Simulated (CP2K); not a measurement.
# AlF3 (SMILES F[Al](F)F): GFN2-xTB

Aim: the energy change on altering one bond length of AlF3 at GFN2-xTB, from 2 runs. 

Program for the calculation: CP2K 2026.2.

7 further runs of the same task are left out: 2 that didn't finish, 5 set aside as unsound or not needed.

## 1. The molecule

AlF3 has 4 atoms, charge 0, and is taken as a singlet. SMILES: `F[Al](F)F`. The shape is that of a PBE0-D4/def2-TZVP optimisation.

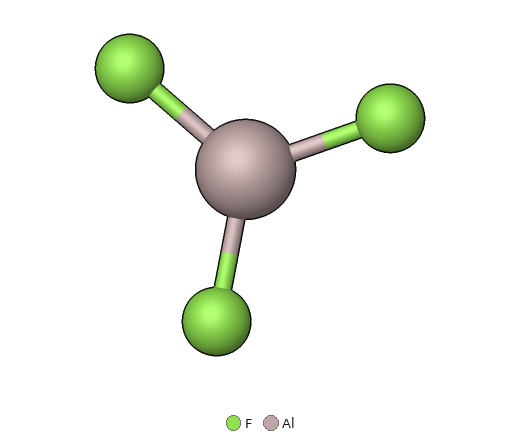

Viewed from a chosen angle; fluorine green, aluminium light grey.

## 2. The energy at GFN2-xTB

molecule.xyz

```xyz
4

F      0.859410    -0.722590     1.180170
Al     0.000000    -0.000010     0.000000
F     -1.440740    -0.612530    -0.450110
F      0.581330     1.335130    -0.730040
```

gas.inp

```
&global
  project gas
  run_type ENERGY
  print_level MEDIUM
&end global

&force_eval
  method QUICKSTEP
  &dft
    charge 0
    multiplicity 1
    &qs
      method XTB
      eps_default 1.0E-10
      &xtb
        gfn_type TBLITE
        &tblite
          method GFN2
        &end tblite
        check_atomic_charges F
      &end xtb
    &end qs
    &poisson
      periodic NONE
      poisson_solver ANALYTIC
    &end poisson
    &scf
      scf_guess ATOMIC
      eps_scf 1.0E-06
      max_scf 150
      added_mos 8
      &diagonalization
        algorithm STANDARD
      &end diagonalization
      &mixing
        method DIRECT_P_MIXING
        alpha 0.4
      &end mixing
      &smear ON
        method FERMI_DIRAC
        electronic_temperature [K] 300
      &end smear
    &end scf
    &print
      &moments
        periodic F
        reference COM
        max_moment 1
      &end moments
      &mo ON
        energies T
        occupation_numbers T
        ndigits 6
        &each
          qs_scf 0
        &end each
        add_last NUMERIC
      &end mo
      &hirshfeld OFF
      &end hirshfeld
    &end print
  &end dft
  &subsys
    &cell
      abc [angstrom] 10.3 10.1 9.9
      periodic NONE
    &end cell
    &topology
      coord_file_name molecule.xyz
      coord_file_format XYZ
      &center_coordinates
      &end center_coordinates
    &end topology
  &end subsys
&end force_eval
```

On the command line:

```sh
$ OMP_NUM_THREADS=1 cp2k.psmp -i gas.inp -o gas.out
```

Standard output:

```text
CP2K| version string:                                       CP2K version 2026.2
[...]
 GLOBAL| Method name                                                        CP2K
[...]
 GLOBAL| Run type                                                         ENERGY
[...]
                             - Atoms:                                          4
[...]
                             - Spherical basis functions:                     21
[...]
 Number of electrons:                                                         24
[...]
  *** SCF run converged in    13 steps ***
[...]
  Fermi energy:                                                -0.36321904987146
[...]
 TB_DIPOLE| Moment [Debye]         -0.00000978      -0.00005055      -0.00001726
 TB_DIPOLE| Derivative [a.u.]       0.00000000       0.00000000       0.00000000
[...]
 ENERGY| Total FORCE_EVAL ( QS ) energy [hartree]            -15.502072465430064
[...]
```

Wall time 1.2 s (1 thread of Intel Xeon at 2.70GHz, shared host); peak memory 0.24 GiB.

## 3. The distorted shape

molecule.xyz

```xyz
4

F      1.579744    -0.416345     1.405214
Al     0.720334     0.306235     0.225044
F     -1.440740    -0.612530    -0.450110
F      1.301664     1.641375    -0.504996
```

qs.inp

```
&force_eval
 method QUICKSTEP
 &dft
  charge 0
  multiplicity 1
  ! Quickstep
  &qs
   method XTB
   eps_default 1.0E-10
   &xtb
    gfn_type TBLITE
    &tblite
     method GFN2
    &end tblite
    check_atomic_charges F
   &end xtb
  &end qs
  &poisson
   periodic NONE
   poisson_solver ANALYTIC
  &end poisson
  ! SCF settings
  &scf
   scf_guess ATOMIC
   eps_scf 1.0E-06
   max_scf 150
   added_mos 8
   &diagonalization
    algorithm STANDARD
   &end diagonalization
   &mixing
    method DIRECT_P_MIXING
    alpha 0.4
   &end mixing
   &smear ON
    method FERMI_DIRAC
    electronic_temperature [K] 300
   &end smear
  &end scf
  ! extra output
  &print
   &moments
    periodic F
    reference COM
    max_moment 1
   &end moments
   &mo ON
    energies T
    occupation_numbers T
    ndigits 6
    &each
     qs_scf 0
    &end each
    add_last NUMERIC
   &end mo
   &hirshfeld OFF
   &end hirshfeld
  &end print
 &end dft
 ! structure
 &subsys
  ! box in angstrom
  &cell
   abc [angstrom] 11 10.3 9.9
   periodic NONE
  &end cell
  &topology
   coord_file_name molecule.xyz
   coord_file_format XYZ
   &center_coordinates
   &end center_coordinates
  &end topology
 &end subsys
&end force_eval
&global
 project_name qs
 run_type ENERGY
 print_level MEDIUM
&end global
```

On the command line:

```sh
$ OMP_NUM_THREADS=1 cp2k.psmp -i qs.inp > qs.out 2>&1
```

Standard output:

```text
CP2K| version string:                                       CP2K version 2026.2
[...]
 GLOBAL| Method name                                                        CP2K
[...]
 GLOBAL| Run type                                                         ENERGY
[...]
                             - Atoms:                                          4
[...]
                             - Spherical basis functions:                     21
[...]
 Number of electrons:                                                         24
[...]
  *** SCF run converged in    28 steps ***
[...]
  Fermi energy:                                                -0.43208348949445
[...]
 TB_DIPOLE| Moment [Debye]          1.94689144       0.82766858       0.60822555
 TB_DIPOLE| Derivative [a.u.]       0.00000000       0.00000000       0.00000000
[...]
 ENERGY| Total FORCE_EVAL ( QS ) energy [hartree]            -15.410389655135981
[...]
```

Run time: 1.2 s. Hardware: 1 thread of Intel Xeon at 2.70GHz, shared host; peak memory 0.24 GiB.

## 4. Results

At GFN2-xTB:

```
                                                          quantity         value
                                         first shape: total energy  -15.50207 Eh
            first shape: dipole moment (from atomic charges alone)        0.00 D
                                          first shape: HOMO energy     -14.54 eV
                                          first shape: LUMO energy      -8.99 eV
                                        first shape: HOMO–LUMO gap       5.55 eV
                                    first shape: dispersion energy  -3.24 kJ/mol
                                     distorted shape: total energy  -15.41039 Eh
        distorted shape: dipole moment (from atomic charges alone)        2.20 D
                                      distorted shape: HOMO energy     -12.76 eV
                                      distorted shape: LUMO energy     -10.86 eV
                                    distorted shape: HOMO–LUMO gap       1.90 eV
                                distorted shape: dispersion energy  -3.14 kJ/mol
energy change with the Al2–F3 bond stretched from 1.629 to 2.443 Å      2.495 eV
```

What this shows: With the Al2–F3 bond stretched from 1.629 to 2.443 Å the energy rises by 2.49 eV (241 kJ/mol). The first shape isn't relaxed at this level, so the change isn't measured from a minimum. The dipole (distorted shape) comes from point charges on the atoms alone, without atomic dipoles, so it is partial.
